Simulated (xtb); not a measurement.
Run report: C2H5BOSi, ts calculation (part 1 of 2)

System: C2H5BOSi, SMILES BC1=CO[SiH2]1.
Method: GFN2-xTB (xtb 6.7.1 later snapshot).

The geometry was optimised with GFN2-xTB.

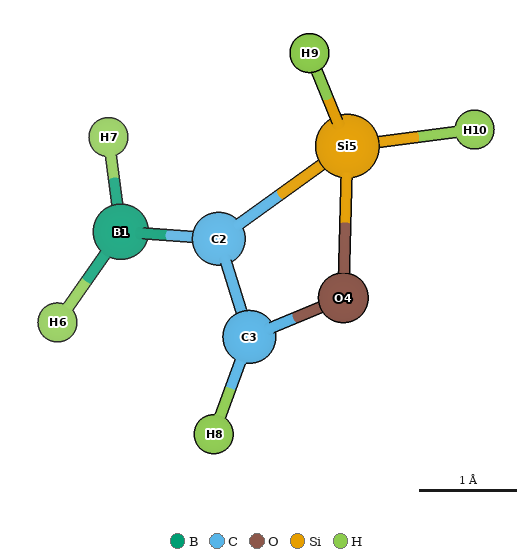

The input geometry (ball-and-stick view, seen at a tilt; atoms are numbered from 1 in the order of the input).

## Input (input.xyz)
```
10

B     -1.34510000     0.93414000    -0.91850000
C     -0.30308000     0.12855000    -0.17179000
C     -0.35977000    -1.12437000     0.34968000
O      0.82244000    -1.41954000     0.93027000
Si     1.47097000     0.13367000     0.50345000
H     -2.39879000     0.46141000    -1.11475000
H     -1.10357000     2.01561000    -1.29588000
H     -1.13686000    -1.87393000     0.37852000
H      1.76748000     0.83726000     1.73987000
H      2.58627000    -0.09281000    -0.40086000
```

## File end.xyz
```
10

B     -1.332305     0.926808    -0.943434
C     -0.302138     0.128808    -0.172263
C     -0.400452    -1.068330     0.461688
O      0.790543    -1.377072     1.017369
Si     1.498982     0.095095     0.426606
H     -1.051258     1.959197    -1.418010
H     -2.417665     0.500434    -1.057730
H     -1.213559    -1.767723     0.589380
H      1.888785     0.886552     1.581418
H      2.558157    -0.271468    -0.498383
```

## File detailed.inp
```
$path
   nrun=1
   npoint=15
   anopt=3
   kpush=0.003
   kpull=-0.005
   ppull=0.05
   alp=1.2
$end
```

Run on 1 thread of Arm Neoverse V2, 24 GiB of memory available, shared host.

Run as:
```bash
xtb input.xyz --input detailed.inp --path end.xyz --gfn 2 | tee xtb.out
```

## The program's output
```
* xtb version 6.7.1
   ID    Z sym.   atoms
    1    5 B      1
    2    6 C      2, 3
    3    8 O      4
    4   14 Si     5
    5    1 H      6-10

           -------------------------------------------------
          |                Calculation Setup                |
           -------------------------------------------------

          program call               : xtb input.xyz --input detailed.inp --path end.xyz --gfn 2
          coordinate file            : input.xyz
          omp threads                :                     1

           -------------------------------------------------
          |                 G F N 2 - x T B                 |
           -------------------------------------------------

      * Hamiltonian:
        H0-scaling (s, p, d)           1.850000    2.230000    2.230000
        zeta-weighting                 0.500000
      * Dispersion:
        s8                             2.700000
        a1                             0.520000
        a2                             5.000000
        s9                             5.000000
      * Repulsion:
        kExp                           1.500000    1.000000
        rExp                           1.000000
      * Coulomb:
        alpha                          2.000000
        third order                    shell-resolved
        anisotropic                    true
        a3                             3.000000
        a5                             4.000000
        cn-shift                       1.200000
        cn-exp                         4.000000
        max-rad                        5.000000

          ...................................................
          :                      SETUP                      :
          :.................................................:
          :  # basis functions                  31          :
          :  # atomic orbitals                  30          :
          :  # shells                           16          :
          :  # electrons                        26          :
          :  max. iterations                   250          :
          :  Hamiltonian                  GFN2-xTB          :
          :  restarted?                      false          :
          :  GBSA solvation                  false          :
          :  PC potential                    false          :
          :  electronic temp.          300.0000000     K    :
          :  accuracy                    1.0000000          :
          :  -> integral cutoff          0.2500000E+02      :
          :  -> integral neglect         0.1000000E-07      :
          :  -> SCF convergence          0.1000000E-05 Eh   :
          :  -> wf. convergence          0.1000000E-03 e    :
          :  Broyden damping             0.4000000          :
          :  net charge                          0          :
          :  unpaired electrons                  0          :
          ...................................................

 iter      E             dE          RMSdq      gap      omega  full diag
   1    -13.7775736 -0.137776E+02  0.106E+01    3.69       0.0  T
   2    -13.9451783 -0.167605E+00  0.614E+00    2.59       1.0  T
   3    -13.9437782  0.140007E-02  0.398E+00    3.10       1.0  T
   4    -13.9804340 -0.366558E-01  0.132E+00    3.12       1.0  T
   5    -13.9821095 -0.167552E-02  0.598E-01    3.22       1.0  T
   6    -13.9830884 -0.978920E-03  0.291E-01    3.21       1.0  T
   7    -13.9836789 -0.590456E-03  0.190E-01    3.18       1.0  T
   8    -13.9837503 -0.714386E-04  0.530E-02    3.19       1.0  T
   9    -13.9837526 -0.230417E-05  0.234E-02    3.19       1.3  T
  10    -13.9837530 -0.339074E-06  0.110E-02    3.19       2.9  T
  11    -13.9837538 -0.799657E-06  0.300E-03    3.19      10.5  T
  12    -13.9837538 -0.169346E-08  0.120E-03    3.19      26.3  T
  13    -13.9837538 -0.105710E-07  0.704E-04    3.19      45.0  T
  14    -13.9837538 -0.343769E-08  0.304E-04    3.19     104.0  T

   *** convergence criteria satisfied after 14 iterations ***

         #    Occupation            Energy/Eh            Energy/eV
      -------------------------------------------------------------
         1        2.0000           -0.7796080             -21.2142
       ...           ...                  ...                  ...
         7        2.0000           -0.4990842             -13.5808
         8        2.0000           -0.4646185             -12.6429
         9        2.0000           -0.4475373             -12.1781
        10        2.0000           -0.4331458             -11.7865
        11        2.0000           -0.4089739             -11.1287
        12        2.0000           -0.3897816             -10.6065
        13        2.0000           -0.3858408             -10.4993 (HOMO)
        14                         -0.2685386              -7.3073 (LUMO)
        15                         -0.2209527              -6.0124
        16                         -0.1957535              -5.3267
        17                         -0.1843503              -5.0164
        18                         -0.0879032              -2.3920
       ...                                ...                  ...
        30                          0.6932483              18.8642
      -------------------------------------------------------------
                  HL-Gap            0.1173022 Eh            3.1920 eV
             Fermi-level           -0.3271897 Eh           -8.9033 eV

 SCC (total)                   0 d,  0 h,  0 min,  0.004 sec
 SCC setup                      ...        0 min,  0.000 sec (  1.332%)
 Dispersion                     ...        0 min,  0.000 sec (  0.966%)
 classical contributions        ...        0 min,  0.000 sec (  0.459%)
 integral evaluation            ...        0 min,  0.001 sec ( 12.418%)
 iterations                     ...        0 min,  0.003 sec ( 60.308%)
 molecular gradient             ...        0 min,  0.001 sec ( 23.128%)
 printout                       ...        0 min,  0.000 sec (  1.188%)

         :::::::::::::::::::::::::::::::::::::::::::::::::::::
         ::                     SUMMARY                     ::
         :::::::::::::::::::::::::::::::::::::::::::::::::::::
         :: total energy             -13.832243517771 Eh    ::
         :: gradient norm              0.000577535577 Eh/a0 ::
         :: HOMO-LUMO gap              3.191954939801 eV    ::
         ::.................................................::
         :: SCC energy               -13.983748781771 Eh    ::
         :: -> isotropic ES            0.059011501437 Eh    ::
         :: -> anisotropic ES          0.003046537383 Eh    ::
         :: -> anisotropic XC         -0.000024900246 Eh    ::
         :: -> dispersion             -0.005822980388 Eh    ::
         :: repulsion energy           0.151505264000 Eh    ::
         :: add. restraining           0.000000000000 Eh    ::
         :: total charge               0.000000000000 e     ::
         :::::::::::::::::::::::::::::::::::::::::::::::::::::

           -------------------------------------------------
          |                Property Printout                |
           -------------------------------------------------

    * Orbital Energies and Occupations

         #    Occupation            Energy/Eh            Energy/eV
      -------------------------------------------------------------
         1        2.0000           -0.7796080             -21.2142
         2        2.0000           -0.6670238             -18.1506
         3        2.0000           -0.6189836             -16.8434
         4        2.0000           -0.5472021             -14.8901
         5        2.0000           -0.5326199             -14.4933
         6        2.0000           -0.5207687             -14.1708
         7        2.0000           -0.4990842             -13.5808
         8        2.0000           -0.4646185             -12.6429
         9        2.0000           -0.4475373             -12.1781
        10        2.0000           -0.4331458             -11.7865
        11        2.0000           -0.4089739             -11.1287
        12        2.0000           -0.3897816             -10.6065
        13        2.0000           -0.3858408             -10.4993 (HOMO)
        14                         -0.2685386              -7.3073 (LUMO)
        15                         -0.2209527              -6.0124
        16                         -0.1957535              -5.3267
        17                         -0.1843503              -5.0164
        18                         -0.0879032              -2.3920
        19                         -0.0558947              -1.5210
        20                         -0.0527947              -1.4366
        21                          0.1417787               3.8580
        22                          0.2176549               5.9227
        23                          0.2633553               7.1663
        24                          0.2962317               8.0609
       ...                                ...                  ...
        30                          0.6932483              18.8642
      -------------------------------------------------------------
                  HL-Gap            0.1173022 Eh            3.1920 eV
             Fermi-level           -0.3271897 Eh           -8.9033 eV

     #   Z          covCN         q      C6AA      α(0)
     1   5          2.783     0.216    18.063     7.106
     2   6          2.774    -0.214    33.673     9.504
     3   6          3.437     0.122    21.072     6.980
     4   8          1.632    -0.393    20.722     6.144
     5  14          4.157     0.553    95.383    18.675
     6   1          0.939    -0.103     5.664     3.721
     7   1          0.939    -0.105     5.753     3.750
     8   1          0.926     0.033     2.547     2.496
     9   1          0.921    -0.055     4.206     3.208
    10   1          0.921    -0.055     4.208     3.208

 Mol. C6AA /au·bohr⁶  :       1534.087376
 Mol. C8AA /au·bohr⁸  :      48618.828856
 Mol. α(0) /au        :         64.790734

Wiberg/Mayer (AO) data.
largest (>0.10) Wiberg bond orders for each atom

 ---------------------------------------------------------------------------
     #   Z sym  total        # sym  WBO       # sym  WBO       # sym  WBO
 ---------------------------------------------------------------------------
     1   5      3.277 --     2      1.155     7      0.978     6      0.971
     2   6      3.933 --     3      1.681     1      1.155     5      0.903
                             4      0.114
     3   6      3.925 --     2      1.681     4      1.160     8      0.960
     4   8      2.259 --     3      1.160     5      0.863     2      0.114
     5  14      3.596 --     2      0.903     9      0.883    10      0.883
                             4      0.863
     6   1      0.989 --     1      0.971
     7   1      0.989 --     1      0.978
     8   1      0.999 --     3      0.960
     9   1      0.997 --     5      0.883
    10   1      0.997 --     5      0.883
 ---------------------------------------------------------------------------

Topologies differ in total number of bonds
Writing topology from bond orders to xtbtopo.mol

molecular dipole:
                 x           y           z       tot (Debye)
 q only:        0.585       0.579      -0.028
   full:        0.456       0.144       0.111       1.248
molecular quadrupole (traceless):
                xx          xy          yy          xz          yz          zz
 q only:        2.692       3.773      -2.238      -1.081       2.951      -0.454
  q+dip:        1.983       4.098      -1.541      -1.552       2.837      -0.442
   full:        1.702       4.196      -1.842      -2.104       3.466       0.139
```

The xtb run behind this (10 atoms in its input) needed 0.76 s on one thread of Arm Neoverse V2. The machine was shared with other jobs.
